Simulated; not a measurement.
## NbGe2P4 monolayer in a perpendicular field

Wanted: the out-of-plane response of the NbGe2P4 monolayer. A positive field points along +c.

Method: plane-wave DFT, PBE-D3(BJ), built-in PAW, in the first sound run; inputs show where later runs differ.

### 1. The structure

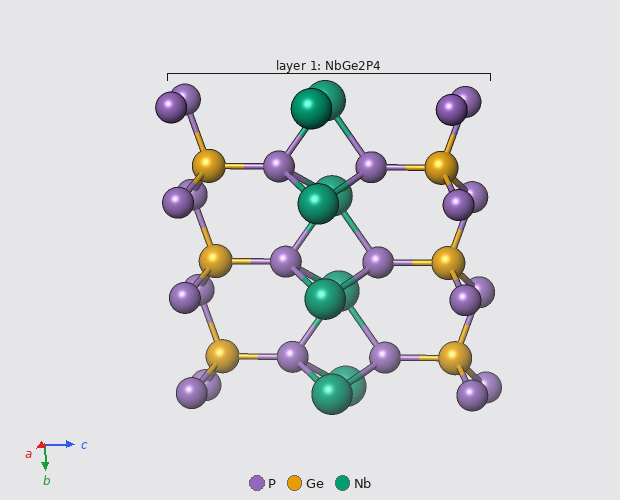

The starting structure, seen from the side, with the c axis across the page (phosphorus purple, germanium orange, niobium teal). 1×3×1 cells are drawn. Bonds to atoms that aren't drawn are left out. Some periodic images of atoms are drawn too.

The cell holds 7 atoms: 4 P, 2 Ge and 1 Nb. Cell: a = 3.580 Å, b = 3.580 Å, c = 48.611 Å, α = 90.0°, β = 90.0°, γ = 120.0°. Vacuum lies along c.

### 2. Relaxing the slab

The starting cell is a guess, so the in-plane lattice and the atoms are relaxed first, with the slab cut off from its images along the normal.

Contents of input.yaml:

```yaml
crystal:
  lattice:
    - [3.58, 0.0, 0.0]
    - [-1.79, 3.1003709455, 0.0]
    - [0.0, 0.0, 48.6113029368]
  atoms:
    - { symbol: P, position: [0.0, 0.0, 0.4093698131] }
    - { symbol: Ge, position: [0.3333333333, 0.6666666667, 0.4248717487] }
    - { symbol: P, position: [0.3333333333, 0.6666666667, 0.470128713] }
    - { symbol: Nb, position: [0.0, 0.0, 0.5], spin: 1.0 }
    - { symbol: P, position: [0.3333333333, 0.6666666667, 0.529871287] }
    - { symbol: Ge, position: [0.3333333333, 0.6666666667, 0.5751282513] }
    - { symbol: P, position: [0.0, 0.0, 0.5906301869] }
  periodic: [true, true, false]
magnetization:
  spin_polarized: true
kpoints:
  mp_grid: { grid: [12, 12, 1] }
hamiltonian:
  xc: pbe
  dispersion: d3bj
scf:
  occupations: { method: fermi_dirac, width: 0.05 }
  convergence: { dr2_threshold: 1.0e-09 }
relax:
  f_tol: 0.004
  max_steps: 90
  cell: {}
output:
  write_potential: true
  write_density: true
  volumetric_format: npy
```

Run with:

```sh
> dft run input.yaml --threads 4 --pin off --max-ram 6144MiB --backend cpu --events-out ev --progress --plain --runs-dir out
```

Numbers of over 12 decimals in the logs are rounded to 6 here.

What it wrote:

```text
Warning: relax.cell: scf.convergence.dr2_threshold = 1e-9 eV is looser than the 1.97815484972e-10 eV advised for a relaxation that steers and ends on the stress (1e-10 eV for each atom of the cell: 7, times the square of relax.cell.stress_2d_tol = 0.05 N/m over 18.8 Å (the atoms' height at the walk's start and 5 Å past either face), 2.658e-2 GPa, over a crystal's default 0.05). What an SCF threshold leaves in a stress goes as its square root, and in the free energy as the threshold itself, and one threshold admits the most on a small cell: [figures from the program's tests cut] Set scf.convergence.dr2_threshold to 1.97815484972e-10 eV or tighter. [rest of the remark cut]
Engine: dft, aarch64-unknown-linux-gnu
Pseudopotentials: kind: paw
Pseudopotential: P, paw, valence charge 5, recommended cutoff 420 eV (normal), P.paw
Pseudopotential: Ge, paw, valence charge 14, recommended cutoff 420 eV (normal), Ge.paw
Pseudopotential: Nb, paw, valence charge 13, recommended cutoff 420 eV (normal), Nb.paw
Functional definition: PBE
  parameter kappa = 0.804
  parameter beta = 0.066725
  exchange = pbe_x(kappa = kappa, mu = beta*pi^2/3)
  correlation = pbe_c(beta = beta)
Crystal: 7 atoms, lattice volume = 539.553 Å³
Basis set: ecut = 420 eV, 10345 PW (Γ), exchange–correlation on 48×48×720 points (8 copies of the dense FFT grid, shifted against one another)
Bands: 38, of which v1, the nominal top of the filled ones, is band 31 counted from 1 (30 counted from 0)
Symmetry: 12 space group operations
Space group: P-6m2 (ITA 187), of the structure as read, at distance tolerance 8.1e-5 Å
Magnetic group: BNS 187.209 (UNI 1439), of the structure as read, at distance tolerance 8.1e-5 Å
k-points: 19 of 144 (time reversal used)
Non-local potential: P, projectors of the file, l = 0: 2, l = 1: 2, l = 2: 2
Non-local potential: Ge, projectors of the file, l = 0: 2, l = 1: 2, l = 2: 3, l = 3: 1
Non-local potential: Nb, projectors of the file, l = 0: 3, l = 1: 2, l = 2: 2, l = 3: 1
PAW form: soft (Blöchl's): semilocal exchange-correlation on the pseudo side does not see the compensation charge
PAW one-centre angular grid: P, 110 points (default); XC on 64 Gauss nodes
PAW one-centre angular grid: Ge, 590 points (default); XC on 64 Gauss nodes
PAW one-centre angular grid: Nb, 590 points (default); XC on 64 Gauss nodes
Initial density: superposition of atomic densities (neutral atoms: chi_scale 0, normalization atom)
Starting moments: Σ|m| = 1 μB on 1 of 7 sites
Initial wavefunctions: pseudopotential atomic-orbital guess
Functional: x = pbe(κ = 0.804, μ = 0.219515), c = pbe(β = 0.066725)
SCF iter   1: F=—  HF=-16168.932863 eV  |F-HF|=—  |Δ(HF+E_count)|=         —  Δρ=1.57e-2 (↑1.57e-2 ↓1.40e-2)  dr2=6.90e0  dr2_m=3.55e-2  M=0.593 μB ∫|m|=0.728 μB  β_m=0.30  ethr=3.10e-3  ⟨swp⟩=16.6  Hψ=10275  notcnv=0  defer=2
Mixer restart at iter 1: flushing history
preconditioner: auto → LDOS  [metal: Δε(μ)=0.030 eV  Ē_g=8.503 eV  σ=0.050 eV  W_gap=0.15  n_scr=28 (ndim 8)  ℏωp=9.2 eV  f_vac=0.732  D(μ)=1.93/eV (n_scr^D=12)]
spin=Collinear: LDOS preconditioning applied to the charge; magnetization (m = ρ↑ − ρ↓) channel mixes plain (no charge-response kernel on spin).
SCF iter   2: F=—  HF=-16167.810554 eV  |F-HF|=—  |Δ(HF+E_count)|=    1.12e0  Δρ=9.73e-3 (↑9.73e-3 ↓8.70e-3)  dr2=2.05e0  dr2_m=1.89e-2  M=0.560 μB ∫|m|=0.689 μB  β_m=0.48  ethr=3.10e-3  ⟨swp⟩=3.9  Hψ=3241  notcnv=0  defer=74
SCF iter   3: F=—  HF=-16167.544684 eV  |F-HF|=—  |Δ(HF+E_count)|=   2.66e-1  Δρ=2.71e-3 (↑2.71e-3 ↓2.67e-3)  dr2=7.47e-2  dr2_m=3.65e-3  M=0.490 μB ∫|m|=0.599 μB  β_m=0.65  ethr=3.10e-3  ⟨swp⟩=3.3  Hψ=2867  notcnv=0  defer=74
SCF iter   4: F=—  HF=-16167.581452 eV  |F-HF|=—  |Δ(HF+E_count)|=         —  Δρ=1.59e-3 (↑1.59e-3 ↓1.13e-3)  dr2=7.49e-3  dr2_m=8.46e-3  M=0.285 μB ∫|m|=0.363 μB  β_m=0.65  ethr=1.23e-4  ⟨swp⟩=3.7  Hψ=3767  notcnv=0  defer=64
SCF iter   5: F=—  HF=-16167.583436 eV  |F-HF|=—  |Δ(HF+E_count)|=   1.98e-3  Δρ=8.98e-4 (↑8.87e-4 ↓8.98e-4)  dr2=2.31e-4  dr2_m=3.86e-3  M=0.209 μB ∫|m|=0.271 μB  β_m=0.83  ethr=1.23e-5  ⟨swp⟩=3.0  Hψ=3025  notcnv=0  defer=64
SCF iter   6: F=—  HF=-16167.588043 eV  |F-HF|=—  |Δ(HF+E_count)|=   4.61e-3  Δρ=4.31e-4 (↑4.31e-4 ↓4.06e-4)  dr2=1.99e-3  dr2_m=6.67e-4  M=0.085 μB ∫|m|=0.114 μB  β_m=0.73  ethr=3.79e-7  ⟨swp⟩=5.1  Hψ=4784  notcnv=0  defer=64
SCF iter   7: F=—  HF=-16167.588363 eV  |F-HF|=—  |Δ(HF+E_count)|=   3.20e-4  Δρ=1.39e-4 (↑1.18e-4 ↓1.39e-4)  dr2=2.34e-4  dr2_m=6.15e-5  M=0.031 μB ∫|m|=0.042 μB  β_m=0.77  ethr=3.79e-7  ⟨swp⟩=3.7  Hψ=3388  notcnv=0  defer=64
SCF iter   8: F=—  HF=-16167.588547 eV  |F-HF|=—  |Δ(HF+E_count)|=   1.84e-4  Δρ=6.52e-5 (↑5.81e-5 ↓6.52e-5)  dr2=5.26e-5  dr2_m=1.50e-5  M=0.015 μB ∫|m|=0.020 μB  β_m=0.78  ethr=3.79e-7  ⟨swp⟩=3.0  Hψ=3086  notcnv=0  defer=64
SCF iter   9: F=—  HF=-16167.588608 eV  |F-HF|=—  |Δ(HF+E_count)|=   6.02e-5  Δρ=2.23e-5 (↑2.15e-5 ↓2.23e-5)  dr2=2.57e-6  dr2_m=1.90e-6  M=0.005 μB ∫|m|=0.006 μB  β_m=0.74  ethr=8.62e-8  ⟨swp⟩=2.8  Hψ=2900  notcnv=0  defer=64
SCF iter  10: F=—  HF=-16167.588613 eV  |F-HF|=—  |Δ(HF+E_count)|=   5.10e-6  Δρ=6.59e-6 (↑6.59e-6 ↓5.56e-6)  dr2=8.31e-7  dr2_m=1.06e-7  M=0.001 μB ∫|m|=0.001 μB  β_m=0.69  ethr=4.21e-9  ⟨swp⟩=4.0  Hψ=3782  notcnv=0  defer=64
SCF iter  11: F=—  HF=-16167.588613 eV  |F-HF|=—  |Δ(HF+E_count)|=   3.24e-7  Δρ=2.02e-6 (↑2.02e-6 ↓1.76e-6)  dr2=2.13e-8  dr2_m=8.95e-9  M=0.000 μB ∫|m|=0.000 μB  β_m=0.80  ethr=1.36e-9  ⟨swp⟩=2.9  Hψ=2906  notcnv=0  defer=64
SCF iter  12: F=—  HF=-16167.588613 eV  |F-HF|=—  |Δ(HF+E_count)|=   1.20e-7  Δρ=3.91e-7 (↑3.87e-7 ↓3.91e-7)  dr2=1.26e-9  dr2_m=4.96e-10  M=0.000 μB ∫|m|=0.000 μB  β_m=0.84  ethr=3.50e-11  ⟨swp⟩=3.7  Hψ=3681  notcnv=0  defer=64
SCF iter  13: F=-16167.588613 eV  HF=-16167.588613 eV  |F-HF|=1.72e-9  |Δ(HF+E_count)|=   1.24e-8  Δρ=1.01e-7 (↑1.01e-7 ↓8.15e-8)  dr2=2.28e-10  dr2_m=2.79e-11  M=-0.000 μB ∫|m|=0.000 μB  ethr=1.64e-12  ⟨swp⟩=8.5  Hψ=11369  notcnv=0
WARN: the starting moments were not kept: the SCF closed with an absolute magnetisation of 1.7e-5 μB, where they sum to 1 μB in size (1 site). That is at most 0.1 of that sum. Measured as dr2_m measures the in/out step, that magnetisation stands 2.0e-11 eV from none, at or under the dr2_threshold of 1.0e-9 eV: it is no larger than a step whose dr2_m would equal this threshold. The system may hold no moment; this SCF  [...]
SCF 1 converged in 13 iterations: F = -16167.588613 eV  dr2 = 2.28e-10
[...]
relax step   5: F+E_penalty+E_count = -16168.86895727 eV  Δ(F+E_penalty+E_count) = -4.554e-4 eV  max|allowed force component| = 4.351e-2 eV/Å  Δτ_max = 0.0091 Å  P = +0.133 N/m  Ω = 535.429 Å³  energy of the carried Pulay correction = +1.872e-4 eV  fix = [c, alpha, beta]  reactions: c +0.000 N/m  (8 SCF iters, accepted)
[...]
relax step   6: F+E_penalty+E_count = -16168.86916453 eV  Δ(F+E_penalty+E_count) = -2.073e-4 eV  max|allowed force component| = 4.420e-3 eV/Å  Δτ_max = 0.0047 Å  P = +0.044 N/m  Ω = 535.845 Å³  energy of the carried Pulay correction = +1.682e-4 eV  fix = [c, alpha, beta]  reactions: c +0.000 N/m  (8 SCF iters, accepted)
[...]
relax step   7: F+E_penalty+E_count = -16168.86916350 eV  Δ(F+E_penalty+E_count) = +1.033e-6 eV  max|allowed force component| = 3.009e-4 eV/Å  Δτ_max = 0.0002 Å  P = +0.003 N/m  Ω = 535.988 Å³  energy of the carried Pulay correction = +1.617e-4 eV  fix = [c, alpha, beta]  reactions: c +0.000 N/m  (6 SCF iters, accepted)
Initial wavefunctions: pseudopotential atomic-orbital guess (no wavefunctions were taken with the density)
iter 1 solved again at ethr=8.03e-8 eV; its pass at ethr=3.10e-3 eV (dr2=4.90e-5 eV) is discarded
SCF iter   1: F=—  HF=-16168.868994 eV  |F-HF|=—  |Δ(HF+E_count)|=         —  Δρ=1.57e-6 (↑1.57e-6 ↓1.56e-6)  dr2=7.76e-9  dr2_m=8.64e-11  M=-0.000 μB ∫|m|=0.000 μB  β_m=0.65  ethr=8.03e-8  ⟨swp⟩=6.8  Hψ=17450  notcnv=0
eigensolver tolerance schedule: the retry pair's looser diagonalisation over-reported the residual by 6316.20 of it (diagonalisation noise at 0.20 of the residual, at the tolerance the schedule requests for it); recorded, not acted on — ethr = c·dr2/N_el stays at c = 1.0e-1
spin=Collinear: LDOS preconditioning applied to the charge; magnetization (m = ρ↑ − ρ↓) channel mixes plain (no charge-response kernel on spin).
SCF iter   2: F=—  HF=-16168.869022 eV  |F-HF|=—  |Δ(HF+E_count)|=   2.83e-5  Δρ=7.03e-7 (↑7.03e-7 ↓6.98e-7)  dr2=4.11e-9  dr2_m=4.76e-11  M=-0.000 μB ∫|m|=0.000 μB  β_m=0.49  ethr=1.27e-11  ⟨swp⟩=5.8  Hψ=5555  notcnv=0
SCF iter   3: F=—  HF=-16168.869022 eV  |F-HF|=—  |Δ(HF+E_count)|=   1.79e-9  Δρ=3.33e-7 (↑3.33e-7 ↓3.26e-7)  dr2=5.03e-10  dr2_m=3.18e-11  M=-0.000 μB ∫|m|=0.000 μB  β_m=0.55  ethr=6.74e-12  ⟨swp⟩=2.0  Hψ=2408  notcnv=0
SCF iter   4: F=-16168.869022 eV  HF=-16168.869022 eV  |F-HF|=8.33e-10  |Δ(HF+E_count)|=   2.48e-9  Δρ=7.25e-8 (↑7.25e-8 ↓5.30e-8)  dr2=1.13e-10  dr2_m=6.96e-12  M=-0.000 μB ∫|m|=0.000 μB  ethr=1.00e-12  ⟨swp⟩=12.7  Hψ=12108  notcnv=0
the starting moments were not kept: the SCF closed with an absolute magnetisation of 1.9e-5 μB, where they sum to 1 μB in size (1 site). That is at most 0.1 of that sum. Measured as dr2_m measures the in/out step, that magnetisation stands 4.9e-11 eV from none, at or under the dr2_threshold of 1.0e-9 eV: it is no larger than a step whose dr2_m would equal this threshold.
SCF 8 converged in 4 iterations: F = -16168.869022 eV  dr2 = 1.13e-10
relax step   8: F+E_penalty+E_count = -16168.86902242 eV  Δ(F+E_penalty+E_count) = +1.411e-4 eV  max|allowed force component| = 2.973e-4 eV/Å  Δτ_max = 0.0000 Å  P = -0.001 N/m  Ω = 535.988 Å³  fix = [c, alpha, beta]  reactions: c +0.000 N/m  stress off target by 9.93e-4 N/m on what of the cell is left free  SCF on the basis re-selected at this cell (its energy is not comparable with the rows above)  (4 SCF iters)
basis re-selected at this cell: Δ(F+E_penalty+E_count) = +1.411e-4 eV, ΔP = -0.004 N/m vs the last step (what re-selecting the basis moved, of the pressure what is left beyond the Pulay correction that the steps carried, after the strain that the cell walked since its last selection, with what the two solves' SCF thresholds leave and, on support functions, any second-order correction that the steps lacked; it is no m [...]
WARN: The input density's exchange-correlation potential varies sharply where the density is thin. Do not read a vacuum level from v_tot or v_xc, or from such a field of the output density. On a cell that repeats whose density bears no net charge and no dipole along the vacuum's axis use v_es (v_loc + v_h of the components); under efield.dipole_correction with no amplitude use v_es + v_field, which holds any external [...]
SCF converged after 4 iterations
Magnetization: -0.0000 μB (30.5000 up, 30.5000 down)
Absolute magnetization: 0.0000 μB (∫|ρ↑−ρ↓|, with the PAW one-centre terms)
Spin contamination: 0.0000 ħ² per cell (⟨S²⟩ above its minimum at these occupations)
Per-site moments (μB) at R_I (Å): [(-1.054284425114746e-7, 0.959108), (-1.9407738067393872e-7, 0.959079), (5.79927597876238e-7, 0.959079), (-9.036190413338525e-6, 1.036740), (5.799275978624881e-7, 0.959079), (-1.9407738087667275e-7, 0.959079), (-1.0542844252738921e-7, 0.959108)]
Free energy (F): -16168.869022 eV
Harris-Foulkes:  -16168.869022 eV  (|F-HF|=8.33e-10)
Internal energy: -16168.850283 eV  (E = F + TS)
E sigma→0 (E₀):  -16168.859653 eV
Entropy (-TS):   -0.018739 eV (-2.677 meV/atom)
Fermi energy:    -5.493437 eV
--- Per-component energies (eV) ---
  E_band       = -1279.359980
  E_kinetic    = 898.284927
  E_local      = -261117.458350  (includes V_loc(G=0)·N_el)
  E_nonlocal   = 1094.185452
  E_hartree    = 129598.188435
  E_xc         = -572.475322
  E_vxc        = -584.994195  (∫ρ·V_xc dr)
  E_paw        = -9392.026277  (= ΣΔE_a)
  E_vpaw       = -765.758324  (= ΣTr[D̂ρ^β])
  E_aug_tail   = 0.000649  (compensation charges beyond the density's cutoff)
  E_ewald      = 123324.830312
  E_disp       = -2.380108  (pairwise vdW)
  E_smearing   = -0.018739  (= −TS)
  E_closure    = 0.000000  (closes the sum)
  Σ components = -16168.869022   (vs F -16168.869022, Δ=0.00e0)
--- Forces (eV/Å), atoms counted from 1 ---
  atom   1  P      0.00000000    -0.00000000    -0.00014246
  atom   2  Ge     0.00000000    -0.00000000     0.00006369
  atom   3  P      0.00000000    -0.00000000     0.00029729
  atom   4  Nb     0.00000000    -0.00000000    -0.00000000
  atom   5  P      0.00000000    -0.00000000    -0.00029729
  atom   6  Ge    -0.00000000    -0.00000000    -0.00006369
  atom   7  P      0.00000000    -0.00000000     0.00014246
  max |Σ_I F_I| component: 1.34e-15 eV/Å
--- 2D stress c σ (N/m, compression-positive) ---
       -0.000993       0.000000       0.000000
        0.000000      -0.000993       0.000000
        0.000000       0.000000       0.000000
  P = ½ c Tr σ = -0.0010 N/m
--- Band table (eV; the first three rows and the last of 38) ---
  k-point 0 ↑: bands = [... 27 lower, -5.9695, -5.8152, -5.8152, -5.0288, -2.8842, -2.7609, -2.4553, -2.4553, ... 3 higher]
  k-point 1 ↑: bands = [... 27 lower, -6.1556, -5.9741, -5.9322, -5.0054, -2.7165, -2.6095, -2.2639, -2.2249, ... 3 higher]
  k-point 2 ↑: bands = [... 27 lower, -6.5499, -6.3297, -6.0668, -5.1639, -3.0535, -3.0183, -2.2172, -2.2099, ... 3 higher]
  k-point 18 ↓: bands = [... 27 lower, -7.7435, -6.8102, -6.0929, -4.7767, -3.8979, -3.8810, -3.1568, -2.6508, ... 3 higher]
  the weakly bound empty levels are not read free of the cell's end (no_gap_told)
--- Relaxed structure (7 steps of the walk, 7 accepted, 1 SCFs on fresh bases) ---
  F+E_penalty+E_count = -16168.86902242 eV   max|allowed force component| = 2.973e-4 eV/Å   (the final SCF, on the basis selected at the relaxed cell)
  cell:  # Å, volume = 535.9880 Å³
    - [3.568154, 0.0, 0.0]
    - [-1.784077, 3.090112, 0.0]
    - [0.0, 0.0, 48.6113029368]
  atoms:
    - { symbol: P, position: [1.0573552618554981e-17, -5.135725556199064e-17, 0.400376] }
    - { symbol: Ge, position: [0.333333, 0.666667, 0.422554] }
    - { symbol: P, position: [0.333333, 0.666667, 0.470383] }
    - { symbol: Nb, position: [1.0573552618554981e-17, -5.135725556199064e-17, 0.5] }
    - { symbol: P, position: [0.333333, 0.666667, 0.529617] }
    - { symbol: Ge, position: [0.333333, 0.666667, 0.577446] }
    - { symbol: P, position: [1.0573552618554981e-17, -5.135725556199064e-17, 0.599624] }
```

Elapsed: 3.4 min, on 4 threads of Arm Neoverse V1, shared host; peak memory 1.3 GiB.

The steps of the relaxation:

```csv
step,energy less that of the first step (eV),largest force component (eV/Å),volume (Å³)
1,0.0000,3.1593,539.55
2,-1.0406,1.1978,538.57
3,-1.2685,0.2947,535.26
4,-1.2799,0.1043,535.66
5,-1.2803,0.0435,535.43
6,-1.2806,0.0044,535.85
7,-1.2805,0.0003,535.99
8*,-1.2804,0.0003,535.99
```

Relaxation steps marked * repeat the geometry before them on a plane-wave basis chosen anew for their cell, so energy and pressure can jump there.

The run keeps the 12 symmetry operations that it works with, so distortions that break them were not tested.

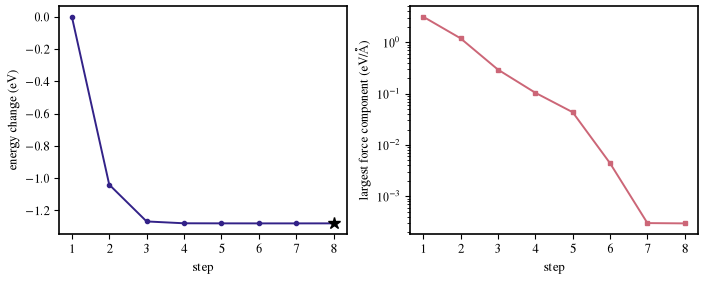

Energy and largest force along the relaxation. Stars mark steps on a basis chosen anew.

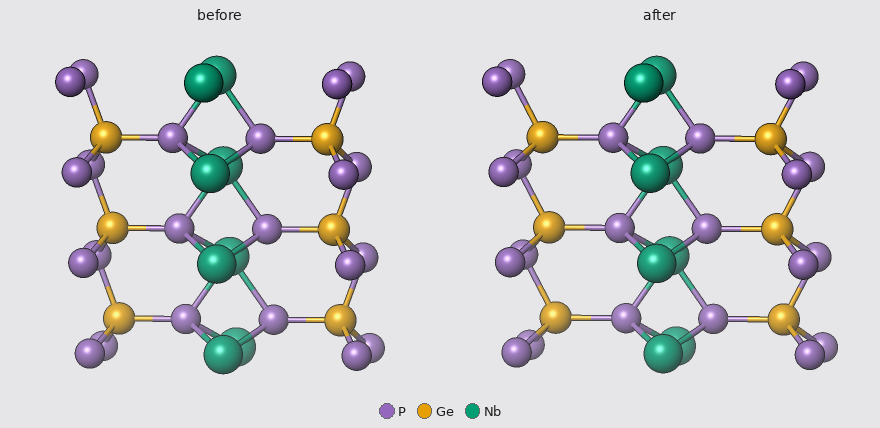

The structure before and after the relaxation, drawn at the same scale. Bonds to atoms that aren't drawn are left out.

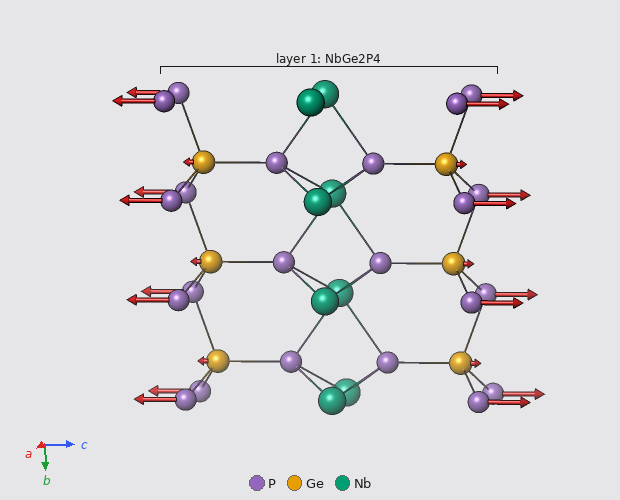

Displacements in the relaxation, exaggerated, measured against the changing cell; the longest in the cell stands for 0.44 Å. Bonds to atoms that aren't drawn are left out. 1×3×1 cells are drawn. Some periodic images of atoms are drawn too.

```csv
cell as run,before,after,change
a (Å),3.580,3.568,-0.3 %
b (Å),3.580,3.568,-0.3 %
```

The atoms that moved most (Å, along periodic axes as changes of fractional coordinates times the final cell, across vacuum about the mean position):

```csv
atom,dx,dy,dz,length
P1,0.000,0.000,-0.437,0.437
P7,0.000,0.000,0.437,0.437
Ge6,0.000,0.000,0.113,0.113
Ge2,0.000,0.000,-0.113,0.113
P5,0.000,0.000,-0.012,0.012
P3,0.000,0.000,0.012,0.012
```

Numbers from this step:

```
energy at zero smearing : -16168.8597 eV
```

The lattice constant a goes from 3.580 to 3.568 Å.

(Continued in part 2 of 3.)

[Logs are printed without paths, hosts, clocks, repeated set-up lines and the standing remarks that a program may print on its own settings, such as how far it seeks lower states.]

[Hosts, paths, dates, database ids (printed as entryN), source tags and the programs' standing remarks are cut or masked in the printed files.]

[Maps of the electrostatic potential energy from the program leave out the sawtooth potential of an applied field or a dipole correction, so their vacuum need not be flat; planar profiles and work functions include it.]
